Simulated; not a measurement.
# Molecular dynamics of Cu (part 1 of 4)

- system: Cu (slab, 16 atoms in the cell)
- method: DFT PBE, scalar-relativistic, plane waves, PAW, PAW set soft_1, no spin polarisation

The input holds or restrains some coordinates. It belongs to a series of runs on one base structure; here: dynamics from the start. Figures and captions count atoms from 1; the log counts them from 0 in places.

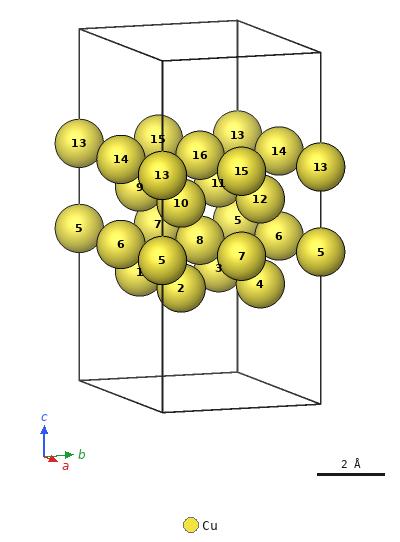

Figure 1. The starting structure (spheres-only view of the cell of the calculation, with the vacuum cut short, seen slightly off an axis; atoms are numbered from 1 in the order of the input). An atom can appear more than once, as a periodic image.

Results in brief

| quantity | value |
| --- | --- |
| outcome | finished |
| mean temperature over the second half | 481 K |
| trajectory | 90 steps, 405 fs |
| ensemble | nve |
| temperature in the input | 1000.0 K |
| time step | 4.5 fs |
| electrons treated | 304 |
| potential energy (free energy of the electrons) (last step) | −105994.5886 eV |
| Fermi energy (last step) | 1.821 eV |
| largest force (length of the vector) (last step), held atoms and coordinates included | 1.342 eV/Å |
| hardware | 4 threads of Arm Neoverse V1, 24 GiB of memory available, shared host |
| wall time | 23 min (CPU time 69 min) |
| peak memory | 2 GiB |

Notes

The input asks for low accuracy. So short a trajectory is not equilibrated.

Input
```yaml
accuracy: low
crystal:
  lattice:
    - [7.22, 0.0, 0.0]
    - [0.0, 5.105311, 0.0]
    - [0.0, 0.0, 16.828983]
  atoms:
    - { symbol: Cu, position: [0.25, 0.25, 0.0594213] }
    - { symbol: Cu, position: [0.75, 0.25, 0.0594213] }
    - { symbol: Cu, position: [0.25, 0.75, 0.0594213] }
    - { symbol: Cu, position: [0.75, 0.75, 0.0594213] }
    - { symbol: Cu, position: [0.0, 0.0, 0.1277921] }
    - { symbol: Cu, position: [0.5, 0.0, 0.1277921] }
    - { symbol: Cu, position: [0.0, 0.5, 0.1277921] }
    - { symbol: Cu, position: [0.5, 0.5, 0.1277921] }
    - { symbol: Cu, position: [0.25, 0.25, 0.21371915] }
    - { symbol: Cu, position: [0.75, 0.25, 0.21371915] }
    - { symbol: Cu, position: [0.25, 0.75, 0.21371915] }
    - { symbol: Cu, position: [0.75, 0.75, 0.21371915] }
    - { symbol: Cu, position: [0.0, 0.0, 0.28222145] }
    - { symbol: Cu, position: [0.5, 0.0, 0.28222145] }
    - { symbol: Cu, position: [0.0, 0.5, 0.28222145] }
    - { symbol: Cu, position: [0.5, 0.5, 0.28222145] }
basis:
  ecutwfc: 420.0
kpoints:
  mp_grid: { grid: [2, 3, 1] }
hamiltonian:
  xc: pbe
  pseudopotentials: { kind: paw, paw: { folder: soft_1 } }
scf:
  occupations: { method: fermi_dirac, width: 0.05 }
  lower_state_search: "off"
md:
  timestep: 4.5
  n_steps: 90
  ensemble: nve
  temperature: 1000.0
  initial_velocities: maxwell_boltzmann
  seed: 699634
  constraints: [{ sites: [0, 1, 2, 3] }]
```

Command:
```bash
dft run input.yaml --threads 4 --pin off --max-ram 10240MiB --backend cpu --events-out ev --progress --plain --runs-dir out
```

The program's output
```
Warning: md: disabling space-group detection — thermal motion breaks the input geometry's symmetry, so no spatial operation reduces the k-mesh or symmetrises the density; time reversal is kept, so that k and −k are solved as one point where they differ and the mesh holds both, and exact exchange and, on two spinor components, a DFT+U term hold to it where the run has them: on two components no moment then forms, and a state that bears one, which a typed moment (crystal.atoms[].spin; refused beside efield: under a hybrid functional) reaches, can lie lower, under hf by electronvolts; crystal.symmetry.detect: false (a key that needs symmetry detection or time reversal refuses this as the deck is read) with time_reversal: false beside it drops time reversal too
Engine: dft, aarch64-unknown-linux-gnu
Pseudopotentials: kind: paw
Pseudopotential: Cu, paw, valence charge 19, recommended cutoff 420 eV (normal), [file]
Functional definition: PBE
  parameter kappa = 0.804
  parameter beta = 0.06672455060314922
  exchange = pbe_x(kappa = kappa, mu = beta*pi^2/3)
  correlation = pbe_c(beta = beta)
Crystal: 16 atoms, lattice volume = 620.322 Å³
Basis set: ecut = 420 eV, 12089 PW (Γ), exchange–correlation on 100×72×240 points (8 copies of the dense FFT grid, shifted against one another)
Bands: 183, of which v1, the nominal top of the filled ones, is band 152 counted from 1 (151 counted from 0)
Symmetry: 1 space group operations
k-points: 4 of 6 (time reversal used)
Non-local potential: Cu, projectors of the file, l = 0: 3, l = 1: 2, l = 2: 3, l = 3: 1
PAW form: soft (Blöchl's): semilocal exchange-correlation on the pseudo side does not see the compensation charge
PAW one-centre angular grid: Cu, 590 points (default); XC on 64 Gauss nodes
Initial density: superposition of atomic densities (neutral atoms: chi_scale 0, normalization atom)
Initial wavefunctions: pseudopotential atomic-orbital guess
Functional: x = pbe(κ = 0.804, μ = 0.2195149727645171), c = pbe(β = 0.06672455060314922)
SCF iter   1: F=—  HF=-106007.268218 eV  |F-HF|=—  |Δ(HF+E_count)|=         —  Δρ=1.32e-1  dr2=6.69e1  ethr=3.10e-3  ⟨swp⟩=7.0  Hψ=3034  notcnv=0  defer=15
preconditioner: auto → LDOS  [metal: Δε(μ)=0.116 eV  Ē_g=6.894 eV  σ=0.050 eV  W_gap=0.48  n_scr=150 (ndim 8)  ℏωp=19.8 eV  f_vac=0.616  D(μ)=8.16/eV (n_scr^D=36)  β→1.0]
SCF iter   2: F=—  HF=-106074.247704 eV  |F-HF|=—  |Δ(HF+E_count)|=    6.70e1  Δρ=2.67e-1  dr2=2.31e2  ethr=3.10e-3  ⟨swp⟩=3.8  Hψ=2441  notcnv=0  defer=73  recentre
SCF iter   3: F=—  HF=-105996.419784 eV  |F-HF|=—  |Δ(HF+E_count)|=    7.78e1  Δρ=4.08e-2  dr2=6.52e0  ethr=3.10e-3  ⟨swp⟩=4.2  Hψ=2083  notcnv=0  defer=87
SCF iter   4: F=—  HF=-105995.455507 eV  |F-HF|=—  |Δ(HF+E_count)|=   9.64e-1  Δρ=1.68e-2  dr2=1.08e0  ethr=2.14e-3  ⟨swp⟩=2.5  Hψ=1232  notcnv=0  defer=78
SCF iter   5: F=—  HF=-105995.299536 eV  |F-HF|=—  |Δ(HF+E_count)|=   1.56e-1  Δρ=4.27e-3  dr2=6.30e-2  ethr=3.57e-4  ⟨swp⟩=2.0  Hψ=1179  notcnv=0  defer=78
SCF iter   6: F=—  HF=-105995.339039 eV  |F-HF|=—  |Δ(HF+E_count)|=   3.95e-2  Δρ=3.20e-3  dr2=4.71e-2  ethr=2.07e-5  ⟨swp⟩=2.2  Hψ=1051  notcnv=0  defer=78
SCF iter   7: F=—  HF=-105995.338291 eV  |F-HF|=—  |Δ(HF+E_count)|=   7.47e-4  Δρ=1.72e-3  dr2=1.10e-2  ethr=1.55e-5  ⟨swp⟩=2.0  Hψ=1024  notcnv=0  defer=78
SCF iter   8: F=—  HF=-105995.336668 eV  |F-HF|=—  |Δ(HF+E_count)|=   1.62e-3  Δρ=4.06e-4  dr2=9.13e-4  ethr=3.63e-6  ⟨swp⟩=2.0  Hψ=994  notcnv=0  defer=78
SCF iter   9: F=—  HF=-105995.337496 eV  |F-HF|=—  |Δ(HF+E_count)|=   8.28e-4  Δρ=1.14e-4  dr2=1.04e-4  ethr=3.00e-7  ⟨swp⟩=2.5  Hψ=1020  notcnv=0  defer=78
SCF iter  10: F=—  HF=-105995.337519 eV  |F-HF|=—  |Δ(HF+E_count)|=   2.26e-5  Δρ=8.96e-5  dr2=5.99e-5  ethr=3.44e-8  ⟨swp⟩=2.2  Hψ=1012  notcnv=0  defer=78
SCF iter  11: F=—  HF=-105995.337589 eV  |F-HF|=—  |Δ(HF+E_count)|=   7.06e-5  Δρ=6.00e-5  dr2=2.88e-5  ethr=1.97e-8  ⟨swp⟩=2.0  Hψ=927  notcnv=0  defer=78
SCF iter  12: F=—  HF=-105995.337596 eV  |F-HF|=—  |Δ(HF+E_count)|=   6.39e-6  Δρ=2.18e-5  dr2=5.00e-6  ethr=9.47e-9  ⟨swp⟩=2.0  Hψ=973  notcnv=0  defer=78
SCF iter  13: F=—  HF=-105995.337403 eV  |F-HF|=—  |Δ(HF+E_count)|=   1.93e-4  Δρ=1.20e-5  dr2=2.01e-6  ethr=1.65e-9  ⟨swp⟩=2.0  Hψ=964  notcnv=0  defer=78
SCF iter  14: F=—  HF=-105995.337404 eV  |F-HF|=—  |Δ(HF+E_count)|=   1.07e-6  Δρ=8.12e-6  dr2=6.57e-7  ethr=6.63e-10  ⟨swp⟩=2.0  Hψ=896  notcnv=0  defer=78
SCF iter  15: F=—  HF=-105995.337404 eV  |F-HF|=—  |Δ(HF+E_count)|=   6.03e-8  Δρ=3.47e-6  dr2=1.38e-7  ethr=2.16e-10  ⟨swp⟩=2.0  Hψ=976  notcnv=0  defer=78
SCF iter  16: F=—  HF=-105995.337404 eV  |F-HF|=—  |Δ(HF+E_count)|=   1.50e-7  Δρ=2.15e-6  dr2=5.04e-8  ethr=4.54e-11  ⟨swp⟩=2.0  Hψ=962  notcnv=0  defer=78
SCF iter  17: F=—  HF=-105995.337404 eV  |F-HF|=—  |Δ(HF+E_count)|=   1.06e-7  Δρ=2.45e-6  dr2=2.71e-8  ethr=1.66e-11  ⟨swp⟩=2.2  Hψ=1007  notcnv=0  defer=78
SCF iter  18: F=-105995.337404 eV  HF=-105995.337404 eV  |F-HF|=1.09e-8  |Δ(HF+E_count)|=   1.54e-8  Δρ=6.07e-7  dr2=2.52e-9  ethr=5.26e-12  ⟨swp⟩=4.5  Hψ=2320  notcnv=0
SCF 1 converged in 18 iterations: F = -105995.337404 eV  dr2 = 2.52e-9
  greatest PAW one-centre occupation: 1.000 electrons in one spin orbital (limit 2), on the Cu atom at site 14 (counted from 0), in its partial waves of l = 0
md step     0: t =     0.00 fs  T =  1000.0 K  F+E_penalty+E_count = -105995.33740391 eV  E_kin = 1.551120 eV  conserved = -105993.78628392 eV  (18 SCF iters)
Initial density: handed on by an earlier stage of this run
Initial wavefunctions: those handed on with the density
iter 1 solved again at ethr=9.37e-6 eV; its pass at ethr=3.10e-3 eV (dr2=2.85e-2 eV) is discarded
SCF iter   1: F=—  HF=-105995.320649 eV  |F-HF|=—  |Δ(HF+E_count)|=         —  Δρ=2.79e-3  dr2=2.29e-2  ethr=9.37e-6  ⟨swp⟩=8.0  Hψ=4705  notcnv=0
preconditioner: auto → LDOS  [metal: Δε(μ)=0.040 eV  Ē_g=7.536 eV  σ=0.050 eV  W_gap=0.20  n_scr=150 (ndim 8)  ℏωp=19.8 eV  f_vac=0.617  D(μ)=13.64/eV (n_scr^D=84)  β→1.0]
SCF iter   2: F=—  HF=-105995.314495 eV  |F-HF|=—  |Δ(HF+E_count)|=   6.15e-3  Δρ=1.65e-3  dr2=1.09e-2  ethr=7.53e-6  ⟨swp⟩=2.0  Hψ=1406  notcnv=0  defer=21
SCF iter   3: F=—  HF=-105995.313373 eV  |F-HF|=—  |Δ(HF+E_count)|=   1.12e-3  Δρ=1.52e-3  dr2=8.28e-3  ethr=3.59e-6  ⟨swp⟩=2.0  Hψ=1357  notcnv=0  defer=21
SCF iter   4: F=—  HF=-105995.311924 eV  |F-HF|=—  |Δ(HF+E_count)|=   1.45e-3  Δρ=3.69e-4  dr2=5.48e-4  ethr=2.72e-6  ⟨swp⟩=2.0  Hψ=1194  notcnv=0  defer=21
SCF iter   5: F=—  HF=-105995.311923 eV  |F-HF|=—  |Δ(HF+E_count)|=   7.37e-7  Δρ=2.49e-4  dr2=2.29e-4  ethr=1.80e-7  ⟨swp⟩=2.0  Hψ=1334  notcnv=0  defer=21
SCF iter   6: F=—  HF=-105995.311868 eV  |F-HF|=—  |Δ(HF+E_count)|=   5.55e-5  Δρ=5.16e-5  dr2=2.28e-5  ethr=7.55e-8  ⟨swp⟩=2.0  Hψ=1103  notcnv=0  defer=21
SCF iter   7: F=—  HF=-105995.311683 eV  |F-HF|=—  |Δ(HF+E_count)|=   1.85e-4  Δρ=4.01e-5  dr2=8.39e-6  ethr=7.51e-9  ⟨swp⟩=2.0  Hψ=1038  notcnv=0  defer=21
SCF iter   8: F=—  HF=-105995.311686 eV  |F-HF|=—  |Δ(HF+E_count)|=   2.92e-6  Δρ=2.07e-5  dr2=2.45e-6  ethr=2.76e-9  ⟨swp⟩=2.0  Hψ=1028  notcnv=0  defer=21
SCF iter   9: F=—  HF=-105995.311687 eV  |F-HF|=—  |Δ(HF+E_count)|=   8.23e-7  Δρ=5.54e-6  dr2=2.51e-7  ethr=8.05e-10  ⟨swp⟩=2.0  Hψ=1032  notcnv=0  defer=21
SCF iter  10: F=—  HF=-105995.311687 eV  |F-HF|=—  |Δ(HF+E_count)|=   6.17e-7  Δρ=3.58e-6  dr2=6.94e-8  ethr=8.26e-11  ⟨swp⟩=2.0  Hψ=1093  notcnv=0  defer=21
SCF iter  11: F=—  HF=-105995.311687 eV  |F-HF|=—  |Δ(HF+E_count)|=   1.18e-7  Δρ=1.55e-6  dr2=1.60e-8  ethr=2.28e-11  ⟨swp⟩=2.0  Hψ=1026  notcnv=0  defer=21
SCF iter  12: F=-105995.311687 eV  HF=-105995.311687 eV  |F-HF|=1.67e-8  |Δ(HF+E_count)|=   2.36e-9  Δρ=9.20e-7  dr2=5.55e-9  ethr=5.26e-12  ⟨swp⟩=4.0  Hψ=2157  notcnv=0
SCF 2 converged in 12 iterations: F = -105995.311687 eV  dr2 = 5.55e-9
[...]
  greatest PAW one-centre occupation: 1.000 electrons in one spin orbital (limit 2), on the Cu atom at site 3 (counted from 0), in its partial waves of l = 0
md step     1: t =     4.50 fs  T =   983.5 K  F+E_penalty+E_count = -105995.31168744 eV  E_kin = 1.525538 eV  conserved = -105993.78614914 eV  (12 SCF iters)
[... from here on the SCF iterations and repeated set-up lines of each step are left out, up to the last step ...]
md step     2: t =     9.00 fs  T =   935.6 K  F+E_penalty+E_count = -105995.23709642 eV  E_kin = 1.451248 eV  conserved = -105993.78584809 eV  (12 SCF iters)
md step     3: t =    13.50 fs  T =   859.7 K  F+E_penalty+E_count = -105995.11887743 eV  E_kin = 1.333519 eV  conserved = -105993.78535805 eV  (12 SCF iters)
md step     4: t =    18.00 fs  T =   761.4 K  F+E_penalty+E_count = -105994.96562965 eV  E_kin = 1.180990 eV  conserved = -105993.78463942 eV  (11 SCF iters)
md step     5: t =    22.50 fs  T =   648.6 K  F+E_penalty+E_count = -105994.78973815 eV  E_kin = 1.006063 eV  conserved = -105993.78367523 eV  (9 SCF iters)
md step     6: t =    27.00 fs  T =   531.8 K  F+E_penalty+E_count = -105994.60735629 eV  E_kin = 0.824825 eV  conserved = -105993.78253090 eV  (7 SCF iters)
md step     7: t =    31.50 fs  T =   422.7 K  F+E_penalty+E_count = -105994.43710900 eV  E_kin = 0.655710 eV  conserved = -105993.78139859 eV  (6 SCF iters)
md step     8: t =    36.00 fs  T =   333.0 K  F+E_penalty+E_count = -105994.29702022 eV  E_kin = 0.516458 eV  conserved = -105993.78056235 eV  (5 SCF iters)
md step     9: t =    40.50 fs  T =   270.7 K  F+E_penalty+E_count = -105994.20021646 eV  E_kin = 0.419944 eV  conserved = -105993.78027224 eV  (5 SCF iters)
md step    10: t =    45.00 fs  T =   239.0 K  F+E_penalty+E_count = -105994.15124329 eV  E_kin = 0.370648 eV  conserved = -105993.78059504 eV  (11 SCF iters)
md step    11: t =    49.50 fs  T =   234.5 K  F+E_penalty+E_count = -105994.14513099 eV  E_kin = 0.363772 eV  conserved = -105993.78135932 eV  (7 SCF iters)
md step    12: t =    54.00 fs  T =   249.9 K  F+E_penalty+E_count = -105994.16993621 eV  E_kin = 0.387680 eV  conserved = -105993.78225577 eV  (7 SCF iters)
md step    13: t =    58.50 fs  T =   276.2 K  F+E_penalty+E_count = -105994.21136262 eV  E_kin = 0.428361 eV  conserved = -105993.78300164 eV  (5 SCF iters)
md step    14: t =    63.00 fs  T =   305.4 K  F+E_penalty+E_count = -105994.25709114 eV  E_kin = 0.473644 eV  conserved = -105993.78344728 eV  (5 SCF iters)
md step    15: t =    67.50 fs  T =   332.4 K  F+E_penalty+E_count = -105994.29920949 eV  E_kin = 0.515624 eV  conserved = -105993.78358500 eV  (5 SCF iters)
md step    16: t =    72.00 fs  T =   355.3 K  F+E_penalty+E_count = -105994.33453444 eV  E_kin = 0.551038 eV  conserved = -105993.78349627 eV  (5 SCF iters)
md step    17: t =    76.50 fs  T =   374.1 K  F+E_penalty+E_count = -105994.36352985 eV  E_kin = 0.580238 eV  conserved = -105993.78329231 eV  (5 SCF iters)
md step    18: t =    81.00 fs  T =   390.4 K  F+E_penalty+E_count = -105994.38868852 eV  E_kin = 0.605616 eV  conserved = -105993.78307286 eV  (5 SCF iters)
md step    19: t =    85.50 fs  T =   406.2 K  F+E_penalty+E_count = -105994.41301509 eV  E_kin = 0.630109 eV  conserved = -105993.78290578 eV  (5 SCF iters)
md step    20: t =    90.00 fs  T =   423.0 K  F+E_penalty+E_count = -105994.43895198 eV  E_kin = 0.656131 eV  conserved = -105993.78282076 eV  (11 SCF iters)
md step    21: t =    94.50 fs  T =   441.6 K  F+E_penalty+E_count = -105994.46785952 eV  E_kin = 0.685046 eV  conserved = -105993.78281384 eV  (6 SCF iters)
md step    22: t =    99.00 fs  T =   462.3 K  F+E_penalty+E_count = -105994.49999492 eV  E_kin = 0.717135 eV  conserved = -105993.78286042 eV  (5 SCF iters)
md step    23: t =   103.50 fs  T =   484.7 K  F+E_penalty+E_count = -105994.53481042 eV  E_kin = 0.751878 eV  conserved = -105993.78293199 eV  (5 SCF iters)
md step    24: t =   108.00 fs  T =   508.2 K  F+E_penalty+E_count = -105994.57132857 eV  E_kin = 0.788317 eV  conserved = -105993.78301108 eV  (5 SCF iters)
md step    25: t =   112.50 fs  T =   532.1 K  F+E_penalty+E_count = -105994.60838128 eV  E_kin = 0.825284 eV  conserved = -105993.78309754 eV  (5 SCF iters)
md step    26: t =   117.00 fs  T =   555.4 K  F+E_penalty+E_count = -105994.64462358 eV  E_kin = 0.861421 eV  conserved = -105993.78320307 eV  (5 SCF iters)
md step    27: t =   121.50 fs  T =   577.0 K  F+E_penalty+E_count = -105994.67838856 eV  E_kin = 0.895049 eV  conserved = -105993.78333953 eV  (5 SCF iters)
md step    28: t =   126.00 fs  T =   595.7 K  F+E_penalty+E_count = -105994.70754774 eV  E_kin = 0.924041 eV  conserved = -105993.78350694 eV  (5 SCF iters)
md step    29: t =   130.50 fs  T =   609.8 K  F+E_penalty+E_count = -105994.72953624 eV  E_kin = 0.945848 eV  conserved = -105993.78368865 eV  (5 SCF iters)
md step    30: t =   135.00 fs  T =   617.5 K  F+E_penalty+E_count = -105994.74162503 eV  E_kin = 0.957773 eV  conserved = -105993.78385185 eV  (11 SCF iters)
md step    31: t =   139.50 fs  T =   617.3 K  F+E_penalty+E_count = -105994.74142325 eV  E_kin = 0.957468 eV  conserved = -105993.78395478 eV  (6 SCF iters)
md step    32: t =   144.00 fs  T =   608.3 K  F+E_penalty+E_count = -105994.72750194 eV  E_kin = 0.943542 eV  conserved = -105993.78395988 eV  (5 SCF iters)
md step    33: t =   148.50 fs  T =   590.6 K  F+E_penalty+E_count = -105994.69995427 eV  E_kin = 0.916107 eV  conserved = -105993.78384692 eV  (5 SCF iters)
md step    34: t =   153.00 fs  T =   565.4 K  F+E_penalty+E_count = -105994.66068473 eV  E_kin = 0.877062 eV  conserved = -105993.78362274 eV  (5 SCF iters)
md step    35: t =   157.50 fs  T =   535.1 K  F+E_penalty+E_count = -105994.61328804 eV  E_kin = 0.829965 eV  conserved = -105993.78332254 eV  (5 SCF iters)
md step    36: t =   162.00 fs  T =   502.6 K  F+E_penalty+E_count = -105994.56252826 eV  E_kin = 0.779532 eV  conserved = -105993.78299655 eV  (5 SCF iters)
md step    37: t =   166.50 fs  T =   471.2 K  F+E_penalty+E_count = -105994.51358718 eV  E_kin = 0.730895 eV  conserved = -105993.78269245 eV  (6 SCF iters)
md step    38: t =   171.00 fs  T =   444.1 K  F+E_penalty+E_count = -105994.47133161 eV  E_kin = 0.688888 eV  conserved = -105993.78244327 eV  (5 SCF iters)
md step    39: t =   175.50 fs  T =   423.9 K  F+E_penalty+E_count = -105994.43979149 eV  E_kin = 0.657527 eV  conserved = -105993.78226441 eV  (5 SCF iters)
```
